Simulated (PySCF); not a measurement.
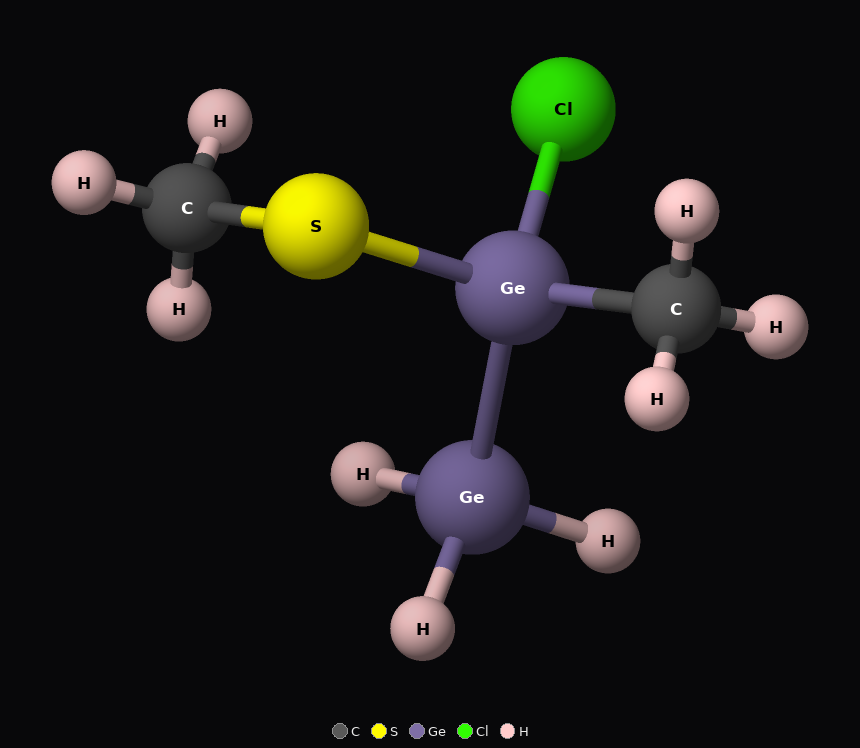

Computed geometry: GFN2-xTB optimisation. No frequency run is at hand to confirm it as a minimum. Method: ωB97X-D/def2-SVPD, gas phase (PySCF 2.14.0). Excitations: vertical, linear response.

Question: What is the HOMO energy (Kohn–Sham orbital)?

Answer: −8.77 eV.

Question: Give the mean static polarisability at this level.

Answer: 124.7 bohr³.

Question: What is the lowest vertical singlet excitation?

Answer: 5.08 eV.

Question: What is the dipole moment?

Answer: 1.63 D.

The geometry is semi-empirical. Around Ge such bond lengths and angles can be off by a tenth of an ångström or more and by several degrees, and values that hang on the shape move with them.

Time and hardware: the TDDFT wB97X-D/def2-SVPD run behind this (15 atoms in its input) took 3 min of wall time on one thread of Intel Xeon at 2.5 GHz, with a peak memory of 1.1 GiB. The host was shared with other jobs, which can slow a run.
